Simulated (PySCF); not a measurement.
# One shape, several levels: C4H6O (3-butenal)

We compute a comparison of 6 runs (HF/STO-3G, HF/3-21G, HF/def2-SVP, B3LYP/6-31G**, TPSS/6-311G**, MP2/6-31G**) of C4H6O (3-butenal). Input form: a Python script.

The results are computed with PySCF 2.14.0.

**1. The structure to begin with**

C4H6O has 11 atoms, charge 0, and is taken as a singlet. SMILES: `C=CCC=O`. Geometry: relaxed at PBE0-D4/def2-TZVP.

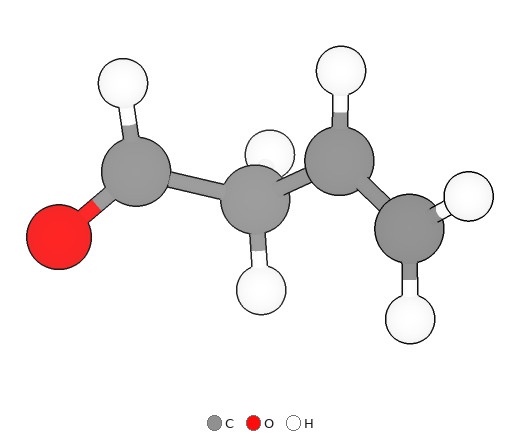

The structure, seen from a chosen angle (carbon grey, oxygen red, hydrogen white).

**2. Energy and gradient at HF/STO-3G (run 1)**

The input, run.py:

```python
from pyscf import gto

system = gto.M(
    atom='''
C   -1.818400  -0.378600  -0.107100
C   -0.558700  -0.600800   0.237100
C    0.623700  -0.037000  -0.482600
C    1.460800   0.837600   0.414300
O    1.853900   1.930900   0.120800
H   -2.640400  -0.809100   0.452400
H   -2.072200   0.237700  -0.963600
H   -0.345500  -1.222800   1.104200
H    1.279500  -0.858900  -0.806100
H    0.333900   0.535000  -1.365200
H    1.708600   0.393000   1.404000
''',
    charge=0,
    spin=0,
    basis='sto-3g',
    max_memory=1860,
    verbose=3,
)

calc0 = system.RHF()
calc0.conv_tol = 1e-10
calc0.kernel()
if not calc0.converged:
    calc0 = calc0.newton().run(calc0.mo_coeff, calc0.mo_occ)

etot = calc0.e_tot
print('E = %.10f Eh' % etot)
grad = calc0.nuc_grad_method().kernel()
calc0.analyze()
```

Run with:

```sh
$ OMP_NUM_THREADS=1 python run.py
```

Output:

```text
converged SCF energy = -226.876453073215
[... 10 lines left out ...]
MO #1   energy= -20.2936812703266  occ= 2
[... 5 lines left out ...]
MO #7   energy= -1.04026347591837  occ= 2
[... 5 lines left out ...]
MO #13  energy= -0.558995631634081 occ= 2
[... 5 lines left out ...]
MO #19  energy= -0.307111798416873 occ= 2
[... 5 lines left out ...]
MO #25  energy= 0.688716073910744  occ= 0
[... 5 lines left out ...]
MO #31  energy= 1.04031189538353   occ= 0
[... 12 lines left out ...]
Dipole moment(X, Y, Z, Debye): -0.56261, -1.60176,  0.20378
```

Run time: 4.5 s. Hardware: 1 thread of Intel Xeon at 2.50GHz (Skylake/Cascade Lake), shared host; peak memory 0.12 GiB.

**3. Energy and forces at HF/3-21G (run 2)**

The input, job.py:

```python
# C=CCC=O
import pyscf.grad
from pyscf import gto

mol = gto.M(
    atom='''
C   -1.818400  -0.378600  -0.107100
C   -0.558700  -0.600800   0.237100
C    0.623700  -0.037000  -0.482600
C    1.460800   0.837600   0.414300
O    1.853900   1.930900   0.120800
H   -2.640400  -0.809100   0.452400
H   -2.072200   0.237700  -0.963600
H   -0.345500  -1.222800   1.104200
H    1.279500  -0.858900  -0.806100
H    0.333900   0.535000  -1.365200
H    1.708600   0.393000   1.404000
''',
    spin=0,
    verbose=4,
    max_memory=1860,
    basis='3-21g',
)

calc0 = mol.RHF()
calc0.conv_tol = 1e-10
calc0.kernel()
if not calc0.converged:
    calc0 = calc0.newton().run(calc0.mo_coeff, calc0.mo_occ)

energy = calc0.e_tot
print('E(%s) = %.9f' % ('HF', energy))
grad = calc0.Gradients().kernel()
calc0.analyze()
```

Run with:

```sh
$ OMP_NUM_THREADS=1 python job.py
```

Output:

```text
PySCF version 2.14.0

[... 90 lines left out ...]
MO #2   energy= -11.2818926741343  occ= 2
[... 10 lines left out ...]
MO #13  energy= -0.624592148352781 occ= 2
[... 10 lines left out ...]
MO #24  energy= 0.314532338450609  occ= 0
[... 10 lines left out ...]
MO #35  energy= 0.980063651876926  occ= 0
[... 10 lines left out ...]
MO #46  energy= 1.36351459386605   occ= 0
[... 10 lines left out ...]
MO #57  energy= 3.48577926082366   occ= 0
[... 71 lines left out ...]
Dipole moment(X, Y, Z, Debye): -1.15111, -2.64374,  0.30406
```

Wall time 6 s (1 thread of Intel Xeon at 2.50GHz (Skylake/Cascade Lake), shared host); peak memory 0.13 GiB.

Runs 3 to 4 aren't shown in full; the table further down has their settings and results.

**4. Energy and forces at TPSS/6-311G(d,p) (run 5)**

The input, input.xyz:

```xyz
11
C4H6O
C     -1.818400    -0.378600    -0.107100
C     -0.558700    -0.600800     0.237100
C      0.623700    -0.037000    -0.482600
C      1.460800     0.837600     0.414300
O      1.853900     1.930900     0.120800
H     -2.640400    -0.809100     0.452400
H     -2.072200     0.237700    -0.963600
H     -0.345500    -1.222800     1.104200
H      1.279500    -0.858900    -0.806100
H      0.333900     0.535000    -1.365200
H      1.708600     0.393000     1.404000
```

The input, calc.py:

```python
# C=CCC=O
from pyscf import gto, dft

mol = gto.Mole()
mol.atom = 'input.xyz'
mol.verbose = 4
mol.basis = '6-311g**'
mol.spin = 0
mol.charge = 0
mol.max_memory = 1860
mol.build()

mf = dft.RKS(mol, xc='tpss')
mf.grids.level = 5
mf.conv_tol = 1e-10
mf.kernel()
if not mf.converged:
    mf = mf.newton().run(mf.mo_coeff, mf.mo_occ)

energy = mf.e_tot
print('Final energy', energy)
grad = mf.nuc_grad_method().kernel()
mf.analyze()
```

Run with:

```sh
$ OMP_NUM_THREADS=1 python calc.py
```

Output:

```text
PySCF version 2.14.0

[... 117 lines left out ...]
MO #11  energy= -0.444542890413483 occ= 2
[... 22 lines left out ...]
MO #34  energy= 0.344742097813236  occ= 0
[... 22 lines left out ...]
MO #57  energy= 1.0257132048233    occ= 0
[... 22 lines left out ...]
MO #80  energy= 1.84431842693322   occ= 0
[... 22 lines left out ...]
MO #103 energy= 2.8399515836805    occ= 0
[... 22 lines left out ...]
MO #126 energy= 49.959394074247    occ= 0
[... 140 lines left out ...]
Dipole moment(X, Y, Z, Debye): -0.91695, -2.27599,  0.16135
```

It took 3 min on 1 thread of Intel Xeon at 2.50GHz (Skylake/Cascade Lake), shared host; peak memory 1.4 GiB.

**5. Energy and forces at MP2/6-31G(d,p) (spherical functions) (run 6)**

The input, input.py:

```python
# C=CCC=O
from pyscf import gto, mp

system = gto.Mole()
system.atom = '''
C       -1.818400      -0.378600      -0.107100
C       -0.558700      -0.600800       0.237100
C        0.623700      -0.037000      -0.482600
C        1.460800       0.837600       0.414300
O        1.853900       1.930900       0.120800
H       -2.640400      -0.809100       0.452400
H       -2.072200       0.237700      -0.963600
H       -0.345500      -1.222800       1.104200
H        1.279500      -0.858900      -0.806100
H        0.333900       0.535000      -1.365200
H        1.708600       0.393000       1.404000
'''
system.spin = 0
system.basis = '6-31g**'
system.verbose = 4
system.max_memory = 1860
system.build()

mf = system.RHF()
mf.conv_tol = 1e-10
mf.kernel()
if not mf.converged:
    mf = mf.newton().run(mf.mo_coeff, mf.mo_occ)

pt = mp.MP2(mf, frozen=5).run()
e_tot = pt.e_tot
print('Final energy', e_tot)
grad = pt.nuc_grad_method().kernel()
mf.analyze()
```

Run with:

```sh
$ OMP_NUM_THREADS=1 python input.py
```

Output:

```text
PySCF version 2.14.0

[... 100 lines left out ...]
MO #5   energy= -11.2368863855764  occ= 2
[... 18 lines left out ...]
MO #24  energy= 0.283553042442642  occ= 0
[... 18 lines left out ...]
MO #43  energy= 1.04414386333312   occ= 0
[... 18 lines left out ...]
MO #62  energy= 1.92538771979018   occ= 0
[... 18 lines left out ...]
MO #81  energy= 2.74838632359128   occ= 0
[... 18 lines left out ...]
MO #100 energy= 4.05621242502516   occ= 0
[... 114 lines left out ...]
Dipole moment(X, Y, Z, Debye): -1.21947, -2.76744,  0.31684
```

It took 44 s on 1 thread of Intel Xeon at 2.50GHz (Skylake/Cascade Lake), shared host; peak memory 0.61 GiB.

**6. Overview of the runs**

```
run                                level  integration grid  frozen core orbitals  energy (Eh)  dipole moment (D) of the reference  HOMO energy (eV)  LUMO energy (eV)  wall time
  1                            HF/STO-3G                 –                     –  -226.876453                                1.71             -8.36              7.83      4.5 s
  2                             HF/3-21G                 –                     –  -228.502301                                2.90            -10.11              4.05        6 s
  3                          HF/def2-SVP                 –                     –  -229.620495                                3.02            -10.26              3.64       20 s
  4  B3LYP/6-31G** (spherical functions)                 5                     –  -231.222871                                2.53             -6.72             -0.67       78 s
  5                        TPSS/6-311G**                 5                     –  -231.317360                                2.46             -5.76             -1.67      3 min
  6    MP2/6-31G** (spherical functions)                 –                     5  -230.509793                                3.04            -10.10              3.90       44 s
```

**7. Outcome**

| quantity | value |
| --- | --- |
| run 6: total energy | -230.50979 Eh |
| run 6: dipole moment (Hartree–Fock density) | 3.04 D |
| run 6: HOMO energy (Hartree–Fock orbitals) | -10.10 eV |
| run 6: LUMO energy (Hartree–Fock orbitals) | 3.90 eV |
| run 6: HOMO–LUMO gap (Hartree–Fock orbitals) | 14.00 eV |
| run 6: correlation energy (5 core orbitals frozen) | -709.3 mEh |
| run 6: largest force on an atom | 2.149 eV/Å |

Among the runs that give it from their own density at one geometry, the dipole moment runs from 1.71 D (HF/STO-3G) to 3.02 D (HF/def2-SVP). Basis or surroundings differ between these two runs. Among the runs that give it from their own density at one geometry, the HOMO–LUMO gap runs from 4.09 eV (TPSS/6-311G**) to 16.18 eV (HF/STO-3G). Totals of different functionals can't be ranked against each other. All runs together took 5.5 min, the longest 3 min.
